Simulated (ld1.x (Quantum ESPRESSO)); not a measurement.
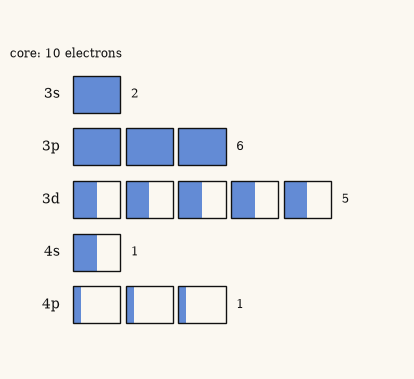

The valence shells of the reference configuration: a box for each of the 2l + 1 orbitals, shaded by the share of the shell that is filled, with the electron count at the right.

Mn: pseudopotential generation (part 1 of 2)

- system: manganese (Mn, Z = 25), core [Ne], reference valence 3s2 3p6 3d5 4s1 4p1, valence charge 15.
- method: PAW potential, LDA (PZ), scalar-relativistic, made with ld1.x (Quantum ESPRESSO) 7.5

**Input file**
```
 &input
   title='Mn', zed=25., rel=1, dft='PZ', iswitch=3,
   config='[Ar] 3d5 4s1 4p1 4f-2',
   nld=4, rlderiv=1.70, eminld=-8.0, emaxld=5.0, deld=0.04
 /
 &inputp
   pseudotype=3, lpaw=.true., tm=.true., lloc=-2, rcloc=1.00,
   nlcc=.true., new_core_ps=.true.,
   which_augfun='BESSEL', rmatch_augfun=0.90,
   file_pseudopw='Mn.UPF', file_wfcaegen='ae.wfc', file_wfcncgen='nc.wfc', file_beta='beta', file_chi='chi', file_wfcusgen='us.wfc'
 /
7
3S  1  0   2.00   0.00  1.35  1.55  0.0
4S  2  0   1.00   0.00  1.35  1.55  0.0
3P  2  1   6.00   0.00  1.25  1.50  0.0
4P  3  1   1.00   0.00  1.25  1.50  0.0
3D  3  2   5.00   0.00  1.10  1.25  0.0
3D  3  2   0.00   2.40  1.10  1.25  0.0
4F  4  3  -2.00   0.40  1.15  1.40  0.0
 &test
   configts(1)='3s2 3p6 3d5 4s1 4p1'
 /
```

**Input of the test run**
```
 &input
   title='Mn', zed=25., rel=1, dft='PZ', iswitch=2,
   config='[Ar] 3d5 4s1 4p1 4f-2'
 /
 &test
   file_pseudo='Mn.UPF', nconf=10,
   configts(1)='3s2 3p6 3d5 4s1 4p1',
   configts(2)='3s2 3p6 3d5 4s2 4p0',
   configts(3)='3s2 3p6 3d5 4s1 4p0',
   configts(4)='3s2 3p6 3d5 4s0 4p0',
   configts(5)='3s2 3p6 3d6 4s1 4p0',
   configts(6)='3s2 3p6 3d5 4s0 4p2',
   configts(7)='3s2 3p6 3d5 4s1.5 4p0',
   configts(8)='3s2 3p6 3d3 4s0 4p0',
   configts(9)='3s2 3p6 3d5 4s1 4p1', lsdts(9)=1,
   configts(10)='3s2 3p6 3d5 4s2 4p0', lsdts(10)=1
 /
```

Hardware: 1 CPU thread, shared host.

Launched with:
```bash
ld1.x < Mn.in > Mn.out
```

**The program's output**
```
     Program LD1 v.7.5

     !!!!!!!!!!!!!!!!!!! WARNING !!!!!!!!!!!!!!!!!!!!!!!
     Message from routine ld1_readin:
     US requires at least two energies per channel 4F
     !!!!!!!!!!!!!!!!!!!!!!!!!!!!!!!!!!!!!!!!!!!!!!!!!!!
     --------------------------- All-electron run ----------------------------

     Mn
     scalar relativistic calculation

     atomic number is 25.00
     dft =PZ   lsd =0 sic =0 latt =0  beta=0.20 tr2=1.0E-14
     Exchange-correlation= PZ
                           (   1   1   0   0   0   0   0)
     mesh =1187 r(mesh) = 100.09544 a.u. xmin = -7.00 dx = 0.01250
     1 Ry =  13.60569312 eV, c = 137.03599908

     n l     nl                  e(Ry)          e(Ha)          e(eV)
     1 0     1S 1( 2.00)      -471.5858      -235.7929     -6416.2514
     2 0     2S 1( 2.00)       -54.6650       -27.3325      -743.7554
     2 1     2P 1( 6.00)       -46.4014       -23.2007      -631.3237
     3 0     3S 1( 2.00)        -6.3958        -3.1979       -87.0199
     3 1     3P 1( 6.00)        -4.1236        -2.0618       -56.1038
     3 2     3D 1( 5.00)        -0.6292        -0.3146        -8.5602
     4 0     4S 1( 1.00)        -0.4621        -0.2310        -6.2872
     4 1     4P 1( 1.00)        -0.1649        -0.0824        -2.2432

     final scf error:  5.5E-16 reached in  28 iterations

     Etot =   -2311.987453 Ry,   -1155.993726 Ha,  -31456.191783 eV

     Ekin =    2336.375599 Ry,    1168.187799 Ha,   31788.009414 eV
     Encl =   -5520.948539 Ry,   -2760.474269 Ha,  -75116.331569 eV
     Eh   =     971.922694 Ry,     485.961347 Ha,   13223.681914 eV
     Exc  =     -99.337206 Ry,     -49.668603 Ha,   -1351.551542 eV

     normalization and overlap integrals

     s(1S/1S) =  1.000000  <r> =   0.0610  <r2> =    0.0050  r(max) =   0.0400
     s(2S/2S) =  1.000000  <r> =   0.2801  <r2> =    0.0927  r(max) =   0.2331
     s(2P/2P) =  1.000000  <r> =   0.2474  <r2> =    0.0753  r(max) =   0.1885
     s(3S/3S) =  1.000000  <r> =   0.8534  <r2> =    0.8415  r(max) =   0.7361
     s(3P/3P) =  1.000000  <r> =   0.9053  <r2> =    0.9681  r(max) =   0.7547
     s(3D/3D) =  1.000000  <r> =   1.2053  <r2> =    1.9470  r(max) =   0.7547
     s(4S/4S) =  1.000000  <r> =   2.9887  <r2> =   10.3541  r(max) =   2.4440
     s(4P/4P) =  1.000000  <r> =   4.1819  <r2> =   20.7373  r(max) =   3.2580

     ------------------------ End of All-electron run ------------------------

     --------------------- Generating PAW atomic setup --------------------

      Generating local potential from pseudized AE potential:
      Matching radius rcloc =   1.0000
      Enforcing V''(0)=0 (lloc=-2)

      Local pseudo, rcloc= 1.006 Estimated cut-off energy=    30.93 Ry

      Computing core charge for nlcc:

       r > 0.42 : true rho core
      Core charge pseudized with two Bessel functions
      Integrated core pseudo-charge :   6.89
      Wfc-us  3S rcutus= 1.539  Estimated cut-off energy=    23.30 Ry
      Wfc-us  4S rcutus= 1.539  Estimated cut-off energy=    48.14 Ry
      Wfc-us  3P rcutus= 1.501  Estimated cut-off energy=    37.41 Ry
      Wfc-us  4P rcutus= 1.501  Estimated cut-off energy=    70.14 Ry
      Wfc-us  3D rcutus= 1.260  Estimated cut-off energy=    71.98 Ry
      Wfc-us  3D rcutus= 1.260  Estimated cut-off energy=   109.16 Ry
      Wfc-us  4F rcutus= 1.393  Estimated cut-off energy=    72.14 Ry

     Required augmentation: BESSEL   radius:    0.900000
     Suggested rho cutoff for augmentation: 186.53 Ry

     Estimated PAW energy = -281.161118 Ryd

     The PAW screened D coefficients
     3.24434     3.40598     0.00000     0.00000     0.00000     0.00000
     0.00000
     3.40598     1.65500     0.00000     0.00000     0.00000     0.00000
     0.00000
     0.00000     0.00000    -1.73188     0.21367     0.00000     0.00000
     0.00000
     0.00000     0.00000     0.21367    -0.08547     0.00000     0.00000
     0.00000
     0.00000     0.00000     0.00000     0.00000    -1.58153    -1.07191
     0.00000
     0.00000     0.00000     0.00000     0.00000    -1.07191    -0.83882
     0.00000
     0.00000     0.00000     0.00000     0.00000     0.00000     0.00000
    -0.03590

     The PAW descreened D coefficients (US)
     2.48898    -1.01580     0.00000     0.00000     0.00000     0.00000
     0.00000
    -1.01580    -1.60587     0.00000     0.00000     0.00000     0.00000
     0.00000
     0.00000     0.00000     3.77238    -0.79116     0.00000     0.00000
     0.00000
     0.00000     0.00000    -0.79116    -1.00455     0.00000     0.00000
     0.00000
     0.00000     0.00000     0.00000     0.00000     2.28998     1.74213
     0.00000
     0.00000     0.00000     0.00000     0.00000     1.74213     1.24460
     0.00000
     0.00000     0.00000     0.00000     0.00000     0.00000     0.00000
    -0.09694

     ------------------- End of pseudopotential generation -------------------

     --------------------------- All-electron run ----------------------------

     Mn
     scalar relativistic calculation

     atomic number is 25.00
     dft = SLA  PZ   NOGX NOGC   lsd =0 sic =0 latt =0  beta=0.20 tr2=1.0E-14
     Exchange-correlation=  SLA  PZ   NOGX NOGC
                           (   1   1   0   0   0   0   0)
     mesh =1187 r(mesh) = 100.09544 a.u. xmin = -7.00 dx = 0.01250
     1 Ry =  13.60569312 eV, c = 137.03599908

     n l     nl                  e(Ry)          e(Ha)          e(eV)
     1 0     1S 1( 2.00)      -471.5858      -235.7929     -6416.2514
     2 0     2S 1( 2.00)       -54.6650       -27.3325      -743.7554
     2 1     2P 1( 6.00)       -46.4014       -23.2007      -631.3237
     3 0     3S 1( 2.00)        -6.3958        -3.1979       -87.0199
     3 1     3P 1( 6.00)        -4.1236        -2.0618       -56.1038
     3 2     3D 1( 5.00)        -0.6292        -0.3146        -8.5602
     4 0     4S 1( 1.00)        -0.4621        -0.2310        -6.2872
     4 1     4P 1( 1.00)        -0.1649        -0.0824        -2.2432

     final scf error:  5.5E-16 reached in  28 iterations

     Etot =   -2311.987453 Ry,   -1155.993726 Ha,  -31456.191783 eV

     Ekin =    2336.375599 Ry,    1168.187799 Ha,   31788.009414 eV
     Encl =   -5520.948539 Ry,   -2760.474269 Ha,  -75116.331569 eV
     Eh   =     971.922694 Ry,     485.961347 Ha,   13223.681914 eV
     Exc  =     -99.337206 Ry,     -49.668603 Ha,   -1351.551542 eV

     normalization and overlap integrals

     s(1S/1S) =  1.000000  <r> =   0.0610  <r2> =    0.0050  r(max) =   0.0400
     s(2S/2S) =  1.000000  <r> =   0.2801  <r2> =    0.0927  r(max) =   0.2331
     s(2P/2P) =  1.000000  <r> =   0.2474  <r2> =    0.0753  r(max) =   0.1885
     s(3S/3S) =  1.000000  <r> =   0.8534  <r2> =    0.8415  r(max) =   0.7361
     s(3P/3P) =  1.000000  <r> =   0.9053  <r2> =    0.9681  r(max) =   0.7547
     s(3D/3D) =  1.000000  <r> =   1.2053  <r2> =    1.9470  r(max) =   0.7547
     s(4S/4S) =  1.000000  <r> =   2.9887  <r2> =   10.3541  r(max) =   2.4440
     s(4P/4P) =  1.000000  <r> =   4.1819  <r2> =   20.7373  r(max) =   3.2580

     ------------------------ End of All-electron run ------------------------

     Computing logarithmic derivative in   1.69028
     Computing logarithmic derivative in   1.69028
     Computing the partial wave expansion
     R is outside the sphere for l=    0 j= 0.00
     R is outside the sphere for l=    0 j= 0.00
     R is outside the sphere for l=    1 j= 0.00
     R is outside the sphere for l=    1 j= 0.00
     R is outside the sphere for l=    2 j= 0.00
     R is outside the sphere for l=    2 j= 0.00
     R is outside the sphere for l=    3 j= 0.00

     ---------------------- Testing the pseudopotential ----------------------

     Mn
     scalar relativistic calculation

     atomic number is 25.00   valence charge is 15.00
     dft = SLA  PZ   NOGX NOGC   lsd =0 sic =0 latt =0  beta=0.20 tr2=1.0E-14
     mesh =1187 r(mesh) = 100.09544 xmin = -7.00 dx = 0.01250

     n l     nl             e AE (Ry)        e PS (Ry)    De AE-PS (Ry)
     1 0     3S   1( 2.00)       -6.39584       -6.39581       -0.00004
     2 1     3P   1( 6.00)       -4.12355       -4.12351       -0.00005
     3 2     3D   1( 5.00)       -0.62916       -0.62913       -0.00003
     2 0     4S   1( 1.00)       -0.46210       -0.46210       -0.00000
     3 1     4P   1( 1.00)       -0.16487       -0.16487       -0.00000

     eps = 3.3E-16  iter =  6

     Etot =   -2311.987453 Ry,   -1155.993726 Ha,  -31456.191783 eV
     Etotps =  -281.161050 Ry,    -140.580525 Ha,   -3825.390971 eV

     Ekin =     238.416086 Ry,     119.208043 Ha,    3243.816107 eV
     Encl =    -593.698019 Ry,    -296.849010 Ha,   -8077.673057 eV
     Ehrt =     173.458203 Ry,      86.729102 Ha,    2360.019084 eV
     Ecxc =     -99.337321 Ry,     -49.668660 Ha,   -1351.553105 eV
     (Ecc =     -31.269120 Ry,     -15.634560 Ha,    -425.438050 eV)

     ---------------------- End of pseudopotential test ----------------------
```

**Output of the test run (extracts)**
```
     ---------------------- Testing the pseudopotential ----------------------

     Mn
     scalar relativistic calculation

     atomic number is 25.00   valence charge is 15.00
     dft =SLA  PZ   NOGX NOGC   lsd =0 sic =0 latt =0  beta=0.20 tr2=1.0E-14
     mesh =1187 r(mesh) = 100.09544 xmin = -7.00 dx = 0.01250

     n l     nl             e AE (Ry)        e PS (Ry)    De AE-PS (Ry)
     1 0     3S   1( 2.00)       -6.39584       -6.39581       -0.00004
     2 1     3P   1( 6.00)       -4.12355       -4.12351       -0.00005
     3 2     3D   1( 5.00)       -0.62916       -0.62913       -0.00003
     2 0     4S   1( 1.00)       -0.46210       -0.46210       -0.00000
     3 1     4P   1( 1.00)       -0.16487       -0.16487       -0.00000

     eps = 3.3E-16  iter =  6

     Etot =   -2311.987453 Ry,   -1155.993726 Ha,  -31456.191783 eV
     Etotps =  -281.161050 Ry,    -140.580525 Ha,   -3825.390971 eV

     Ekin =     238.416086 Ry,     119.208043 Ha,    3243.816107 eV
     Encl =    -593.698019 Ry,    -296.849010 Ha,   -8077.673057 eV
     Ehrt =     173.458203 Ry,      86.729102 Ha,    2360.019084 eV
     Ecxc =     -99.337321 Ry,     -49.668660 Ha,   -1351.553105 eV
     (Ecc =     -31.269120 Ry,     -15.634560 Ha,    -425.438050 eV)

     ---------------------- End of pseudopotential test ----------------------

     ---------------------- Testing the pseudopotential ----------------------

     Mn
     scalar relativistic calculation

     atomic number is 25.00   valence charge is 15.00
     dft =SLA  PZ   NOGX NOGC   lsd =0 sic =0 latt =0  beta=0.20 tr2=1.0E-14
     mesh =1187 r(mesh) = 100.09544 xmin = -7.00 dx = 0.01250

     n l     nl             e AE (Ry)        e PS (Ry)    De AE-PS (Ry)
     1 0     3S   1( 2.00)       -6.27706       -6.27716        0.00011
     2 1     3P   1( 6.00)       -4.00465       -4.00478        0.00013
     3 2     3D   1( 5.00)       -0.51502       -0.51507        0.00006
     2 0     4S   1( 2.00)       -0.38878       -0.38876       -0.00002
     3 1     4P   1( 0.00)       -0.10838       -0.10836       -0.00002

     eps = 1.8E-16  iter = 13

     Etot =   -2312.275944 Ry,   -1156.137972 Ha,  -31460.116915 eV
     Etotps =  -281.449574 Ry,    -140.724787 Ha,   -3829.316532 eV
     dEtot_ae =      -0.288492 Ry
     dEtot_ps =      -0.288523 Ry,   Delta E=       0.000032 Ry

     Ekin =     238.708285 Ry,     119.354143 Ha,    3247.791675 eV
     Encl =    -595.865216 Ry,    -297.932608 Ha,   -8107.159272 eV
     Ehrt =     175.147260 Ry,      87.573630 Ha,    2382.999877 eV
     Ecxc =     -99.439904 Ry,     -49.719952 Ha,   -1352.948812 eV
     (Ecc =     -31.269120 Ry,     -15.634560 Ha,    -425.438050 eV)

     ---------------------- End of pseudopotential test ----------------------

     ---------------------- Testing the pseudopotential ----------------------

     Mn
     scalar relativistic calculation

     atomic number is 25.00   valence charge is 15.00
     dft =SLA  PZ   NOGX NOGC   lsd =0 sic =0 latt =0  beta=0.20 tr2=1.0E-14
     mesh =1187 r(mesh) = 100.09544 xmin = -7.00 dx = 0.01250

     n l     nl             e AE (Ry)        e PS (Ry)    De AE-PS (Ry)
     1 0     3S   1( 2.00)       -6.88732       -6.88748        0.00016
     2 1     3P   1( 6.00)       -4.61552       -4.61577        0.00025
     3 2     3D   1( 5.00)       -1.11813       -1.11820        0.00007
     2 0     4S   1( 1.00)       -0.89453       -0.89450       -0.00003
     3 1     4P   1( 0.00)       -0.54353       -0.54345       -0.00008

     eps = 8.9E-15  iter =  7

     Etot =   -2311.639903 Ry,   -1155.819951 Ha,  -31451.463127 eV
     Etotps =  -280.813495 Ry,    -140.406748 Ha,   -3820.662244 eV
     dEtot_ae =       0.347550 Ry
     dEtot_ps =       0.347555 Ry,   Delta E=      -0.000005 Ry

     Ekin =     238.062171 Ry,     119.031085 Ha,    3239.000842 eV
     Encl =    -586.198135 Ry,    -293.099068 Ha,   -7975.631936 eV
     Ehrt =     166.378836 Ry,      83.189418 Ha,    2263.699390 eV
     Ecxc =     -99.056368 Ry,     -49.528184 Ha,   -1347.730539 eV
     (Ecc =     -31.269120 Ry,     -15.634560 Ha,    -425.438050 eV)

     ---------------------- End of pseudopotential test ----------------------

     ---------------------- Testing the pseudopotential ----------------------

     Mn
     scalar relativistic calculation

     atomic number is 25.00   valence charge is 15.00
     dft =SLA  PZ   NOGX NOGC   lsd =0 sic =0 latt =0  beta=0.20 tr2=1.0E-14
     mesh =1187 r(mesh) = 100.09544 xmin = -7.00 dx = 0.01250

     n l     nl             e AE (Ry)        e PS (Ry)    De AE-PS (Ry)
     1 0     3S   1( 2.00)       -7.59302       -7.59318        0.00016
     2 1     3P   1( 6.00)       -5.32127       -5.32162        0.00035
     3 2     3D   1( 5.00)       -1.80947       -1.80949        0.00002
     2 0     4S   1( 0.00)       -1.43943       -1.43935       -0.00008
     3 1     4P   1( 0.00)       -1.02222       -1.02224        0.00001

     eps = 7.2E-15  iter = 10

     Etot =   -2310.472970 Ry,   -1155.236485 Ha,  -31435.586200 eV
     Etotps =  -279.646524 Ry,    -139.823262 Ha,   -3804.784787 eV
     dEtot_ae =       1.514482 Ry
     dEtot_ps =       1.514527 Ry,   Delta E=      -0.000044 Ry

     Ekin =     236.864264 Ry,     118.432132 Ha,    3222.702484 eV
     Encl =    -574.741536 Ry,    -287.370768 Ha,   -7819.756965 eV
     Ehrt =     156.886582 Ry,      78.443291 Ha,    2134.550695 eV
     Ecxc =     -98.655834 Ry,     -49.327917 Ha,   -1342.281001 eV
     (Ecc =     -31.269120 Ry,     -15.634560 Ha,    -425.438050 eV)

     ---------------------- End of pseudopotential test ----------------------

     ---------------------- Testing the pseudopotential ----------------------

     Mn
     scalar relativistic calculation

     atomic number is 25.00   valence charge is 15.00
     dft =SLA  PZ   NOGX NOGC   lsd =0 sic =0 latt =0  beta=0.20 tr2=1.0E-14
     mesh =1187 r(mesh) = 100.09544 xmin = -7.00 dx = 0.01250

     n l     nl             e AE (Ry)        e PS (Ry)    De AE-PS (Ry)
     1 0     3S   1( 2.00)       -5.96506       -5.96528        0.00021
     2 1     3P   1( 6.00)       -3.70254       -3.70290        0.00036
     3 2     3D   1( 6.00)       -0.26518       -0.26520        0.00001
     2 0     4S   1( 1.00)       -0.31900       -0.31900        0.00000
     3 1     4P   1( 0.00)       -0.07524       -0.07535        0.00010

     eps = 4.7E-15  iter = 14

     Etot =   -2312.305170 Ry,   -1156.152585 Ha,  -31460.514556 eV
     Etotps =  -281.478790 Ry,    -140.739395 Ha,   -3829.714033 eV
     dEtot_ae =      -0.317718 Ry
     dEtot_ps =      -0.317739 Ry,   Delta E=       0.000021 Ry

     Ekin =     238.490990 Ry,     119.245495 Ha,    3244.835218 eV
     Encl =    -599.349837 Ry,    -299.674919 Ha,   -8154.569957 eV
     Ehrt =     179.177058 Ry,      89.588529 Ha,    2437.828071 eV
     Ecxc =     -99.797001 Ry,     -49.898500 Ha,   -1357.807365 eV
     (Ecc =     -31.269120 Ry,     -15.634560 Ha,    -425.438050 eV)

     ---------------------- End of pseudopotential test ----------------------

     ---------------------- Testing the pseudopotential ----------------------

     Mn
     scalar relativistic calculation

     atomic number is 25.00   valence charge is 15.00
     dft =SLA  PZ   NOGX NOGC   lsd =0 sic =0 latt =0  beta=0.20 tr2=1.0E-14
     mesh =1187 r(mesh) = 100.09544 xmin = -7.00 dx = 0.01250

     n l     nl             e AE (Ry)        e PS (Ry)    De AE-PS (Ry)
     1 0     3S   1( 2.00)       -6.49996       -6.49920       -0.00076
     2 1     3P   1( 6.00)       -4.22763       -4.22679       -0.00084
     3 2     3D   1( 5.00)       -0.72824       -0.72766       -0.00058
     2 0     4S   1( 0.00)       -0.52166       -0.52156       -0.00010
     3 1     4P   1( 2.00)       -0.20824       -0.20822       -0.00002

     eps = 2.8E-16  iter = 14

     Etot =   -2311.681970 Ry,   -1155.840985 Ha,  -31452.035486 eV
     Etotps =  -280.855576 Ry,    -140.427788 Ha,   -3821.234785 eV
     dEtot_ae =       0.305482 Ry
     dEtot_ps =       0.305474 Ry,   Delta E=       0.000008 Ry

     Ekin =     238.105068 Ry,     119.052534 Ha,    3239.584490 eV
     Encl =    -591.722342 Ry,    -295.861171 Ha,   -8050.792602 eV
     Ehrt =     172.019797 Ry,      86.009898 Ha,    2340.448563 eV
     Ecxc =     -99.258099 Ry,     -49.629050 Ha,   -1350.475237 eV
     (Ecc =     -31.269120 Ry,     -15.634560 Ha,    -425.438050 eV)

     ---------------------- End of pseudopotential test ----------------------

     ---------------------- Testing the pseudopotential ----------------------

     Mn
     scalar relativistic calculation

     atomic number is 25.00   valence charge is 15.00
     dft =SLA  PZ   NOGX NOGC   lsd =0 sic =0 latt =0  beta=0.20 tr2=1.0E-14
     mesh =1187 r(mesh) = 100.09544 xmin = -7.00 dx = 0.01250

     n l     nl             e AE (Ry)        e PS (Ry)    De AE-PS (Ry)
     1 0     3S   1( 2.00)       -6.56835       -6.56848        0.00013
     2 1     3P   1( 6.00)       -4.29630       -4.29649        0.00019
     3 2     3D   1( 5.00)       -0.80353       -0.80360        0.00006
     2 0     4S   1( 1.50)       -0.63332       -0.63330       -0.00002
     3 1     4P   1( 0.00)       -0.31563       -0.31557       -0.00006

     eps = 7.2E-15  iter =  9

     Etot =   -2312.021247 Ry,   -1156.010623 Ha,  -31456.651577 eV
     Etotps =  -281.194864 Ry,    -140.597432 Ha,   -3825.851025 eV
     dEtot_ae =      -0.033794 Ry
     dEtot_ps =      -0.033813 Ry,   Delta E=       0.000019 Ry

     Ekin =     238.451281 Ry,     119.225640 Ha,    3244.294951 eV
     Encl =    -591.281616 Ry,    -295.640808 Ha,   -8044.796210 eV
     Ehrt =     170.889721 Ry,      85.444860 Ha,    2325.073098 eV
     Ecxc =     -99.254250 Ry,     -49.627125 Ha,   -1350.422865 eV
     (Ecc =     -31.269120 Ry,     -15.634560 Ha,    -425.438050 eV)

     ---------------------- End of pseudopotential test ----------------------
```

(Continued in part 2.) Outcome of the run: generated, but the overlap operator is not positive, so unusable.

Run time: the calculation behind this took 2.4 s (wall time) on one thread (processor not recorded).
